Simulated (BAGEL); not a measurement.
# CH3BrMg (SMILES [CH3][Mg][Br]): RI-MP2/cc-pVDZ (density fitting with qzvpp-jkfit)

Aim: the energy change on altering one bond length of CH3BrMg at RI-MP2/cc-pVDZ (density fitting with qzvpp-jkfit), from 2 runs. 

Program for the calculation: BAGEL 1.2.2.

3 further runs of the same task are left out: 3 that didn't finish.

**1. The structure to begin with**

CH3BrMg: 6 atoms, total charge 0, spin state singlet. SMILES: `[CH3][Mg][Br]`. Geometry: relaxed at PBE0-D4/def2-TZVP.

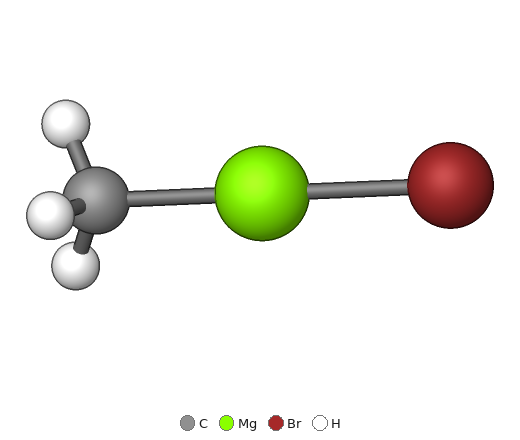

Viewed from a chosen angle; carbon grey, magnesium green, bromine red, hydrogen white.

**2. A single-point energy at RI-MP2/cc-pVDZ (density fitting with qzvpp-jkfit)**

The input, job.json:

```json
{ "bagel": [

{
  "title": "molecule",
  "basis": "cc-pvdz.json",
  "df_basis": "qzvpp-jkfit",
  "angstrom": "true",
  "geometry": [
    { "atom": "C", "xyz": [   -0.585100,    0.487000,   -0.428300 ] },
    { "atom": "Mg", "xyz": [    0.805100,   -0.681600,    0.559300 ] },
    { "atom": "Br", "xyz": [    2.382500,   -2.007200,    1.679800 ] },
    { "atom": "H", "xyz": [   -1.483300,   -0.085400,   -0.676800 ] },
    { "atom": "H", "xyz": [   -0.180100,    0.884800,   -1.363200 ] },
    { "atom": "H", "xyz": [   -0.897100,    1.338500,    0.183000 ] }
  ]
},
{ "title": "hf" },
{ "title": "mp2", "ncore": 11 }

]}
```

The basis set cc-pVDZ is read from a file made from the Basis Set Exchange's data (not shown).

On the command line:

```
$ BAGEL_NUM_THREADS=1 BAGEL job.json > job.out
```

Standard output:

```text
* using 1 threads per process

  ===============================================================
  ===============================================================

  *** Geometry ***

  { "atom" : "C", "xyz" : [     -1.105679,      0.920297,     -0.809370 ] },
  { "atom" : "Mg", "xyz" : [      1.521419,     -1.288037,      1.056924 ] },
  { "atom" : "Br", "xyz" : [      4.502272,     -3.793058,      3.174362 ] },
  { "atom" : "H", "xyz" : [     -2.803031,     -0.161383,     -1.278967 ] },
  { "atom" : "H", "xyz" : [     -0.340340,      1.672030,     -2.576075 ] },
  { "atom" : "H", "xyz" : [     -1.695273,      2.529398,      0.345820 ] },

  Number of auxiliary basis functions:      507

  Since a DF basis is specified, we compute 2- and 3-index integrals:
    o Being stored without compression. Storage requirement is 0.022 GB

  Number of basis functions:       74
  Number of electrons      :       56

    * METHOD: MOLECULE                             0.21

  *** RHF ***

  === Nuclear Repulsion ===
   166.4213767489

      * DIIS with orbital gradients will be used.

  === RHF iteration (cc-pvdz.json) ===
      0      -2811.57981758          0.01462767           0.07
      1      -2811.66859167          0.00663245           0.07
      2      -2811.68737333          0.00110093           0.07
      3      -2811.68816907          0.00022026           0.07
      4      -2811.68820350          0.00004846           0.07
      5      -2811.68820642          0.00001297           0.07
      6      -2811.68820666          0.00000294           0.07
      7      -2811.68820667          0.00000081           0.07
      8      -2811.68820667          0.00000030           0.07
      9      -2811.68820667          0.00000006           0.07
     10      -2811.68820667          0.00000002           0.07
     11      -2811.68820667          0.00000001           0.07
    * SCF iteration converged.

    * Permanent dipole moment:
           (    0.570733,    -0.479410,     0.405336) a.u.

    * METHOD: HF                                   1.04

  *** RHF ***

  === Nuclear Repulsion ===
   166.4213767489

      * DIIS with orbital gradients will be used.

  === RHF iteration (cc-pvdz.json) ===
      0      -2811.68820667          0.00000000           0.07
    * SCF iteration converged.

    * Permanent dipole moment:
           (    0.570733,    -0.479410,     0.405336) a.u.

  === DF-MP2 calculation ===

    * freezing 11 orbitals
    * 3-index integral transformation done
    * assembly done

      MP2 correlation energy:   -0.3115805487      0.04

      MP2 total energy:       -2811.9997872209

    * METHOD: MP2                                  0.19

  ===============================================================
```

Wall time 1.6 s (1 thread of Arm Neoverse V2, shared host); peak memory 0.11 GiB.

**3. The distorted shape, same level**

The input, mp2.json:

```json
{ "bagel": [

{
  "title": "molecule",
  "basis": "cc-pvdz.json",
  "df_basis": "qzvpp-jkfit",
  "angstrom": true,
  "geometry": [
    { "atom": "C", "xyz": [      -0.645842,       0.427338,      -0.288084 ] },
    { "atom": "Mg", "xyz": [       0.744358,      -0.741262,       0.699516 ] },
    { "atom": "Br", "xyz": [       2.321758,      -2.066862,       1.820016 ] },
    { "atom": "H", "xyz": [      -1.544042,      -0.145062,      -0.536584 ] },
    { "atom": "H", "xyz": [      -0.180100,       0.884800,      -1.363200 ] },
    { "atom": "H", "xyz": [      -0.957842,       1.278838,       0.323216 ] }
  ]
},

{
  "title": "hf",
  "charge": 0
},

{
  "title": "mp2",
  "charge": 0,
  "ncore": 11
}

]}
```

The basis set cc-pVDZ is read from a file made from the Basis Set Exchange's data (not shown).

On the command line:

```
$ BAGEL_NUM_THREADS=1 BAGEL mp2.json > mp2.out
```

Standard output:

```text
* using 1 threads per process

  ===============================================================
  ===============================================================

  *** Geometry ***

  { "atom" : "C", "xyz" : [     -1.220465,      0.807552,     -0.544400 ] },
  { "atom" : "Mg", "xyz" : [      1.406633,     -1.400782,      1.321894 ] },
  { "atom" : "Br", "xyz" : [      4.387487,     -3.905803,      3.439332 ] },
  { "atom" : "H", "xyz" : [     -2.917817,     -0.274127,     -1.013997 ] },
  { "atom" : "H", "xyz" : [     -0.340340,      1.672030,     -2.576075 ] },
  { "atom" : "H", "xyz" : [     -1.810059,      2.416654,      0.610790 ] },

  Number of auxiliary basis functions:      507

  Since a DF basis is specified, we compute 2- and 3-index integrals:
    o Being stored without compression. Storage requirement is 0.022 GB

  Number of basis functions:       74
  Number of electrons      :       56

    * METHOD: MOLECULE                             0.21

  *** RHF ***

  === Nuclear Repulsion ===
   165.8317489890

      * DIIS with orbital gradients will be used.

  === RHF iteration (cc-pvdz.json) ===
      0      -2811.57478520          0.01353239           0.07
      1      -2811.65704383          0.00627068           0.07
      2      -2811.67474146          0.00111302           0.07
      3      -2811.67558471          0.00023648           0.07
      4      -2811.67562630          0.00005576           0.07
      5      -2811.67562990          0.00001421           0.07
      6      -2811.67563021          0.00000312           0.07
      7      -2811.67563022          0.00000093           0.07
      8      -2811.67563022          0.00000025           0.07
      9      -2811.67563022          0.00000010           0.07
     10      -2811.67563022          0.00000002           0.07
     11      -2811.67563022          0.00000001           0.07
    * SCF iteration converged.

    * Permanent dipole moment:
           (    0.583792,    -0.442752,     0.335725) a.u.

    * METHOD: HF                                   1.03

  *** RHF ***

  === Nuclear Repulsion ===
   165.8317489890

      * DIIS with orbital gradients will be used.

  === RHF iteration (cc-pvdz.json) ===
      0      -2811.67563022          0.00000000           0.07
    * SCF iteration converged.

    * Permanent dipole moment:
           (    0.583792,    -0.442751,     0.335724) a.u.

  === DF-MP2 calculation ===

    * freezing 11 orbitals
    * 3-index integral transformation done
    * assembly done

      MP2 correlation energy:   -0.3132283378      0.04

      MP2 total energy:       -2811.9888585585

    * METHOD: MP2                                  0.19

  ===============================================================
```

Run time: 1.6 s. Hardware: 1 thread of Arm Neoverse V2, shared host; peak memory 0.11 GiB.

**4. Outcome**

Level: RI-MP2/cc-pVDZ (density fitting with qzvpp-jkfit), 11 core orbitals frozen.

| quantity | value |
| --- | --- |
| first shape: total energy | -2811.99979 Eh |
| first shape: correlation energy (11 core orbitals frozen) | -311.6 mEh |
| distorted shape: total energy | -2811.98886 Eh |
| distorted shape: correlation energy (11 core orbitals frozen) | -313.2 mEh |
| energy change with the C1–H5 bond stretched from 1.094 to 1.258 Å | 0.297 eV |

With the C1–H5 bond stretched from 1.094 to 1.258 Å the energy rises by 0.30 eV (6.9 kcal/mol). The first shape isn't relaxed at this level, so the change isn't measured from a minimum.
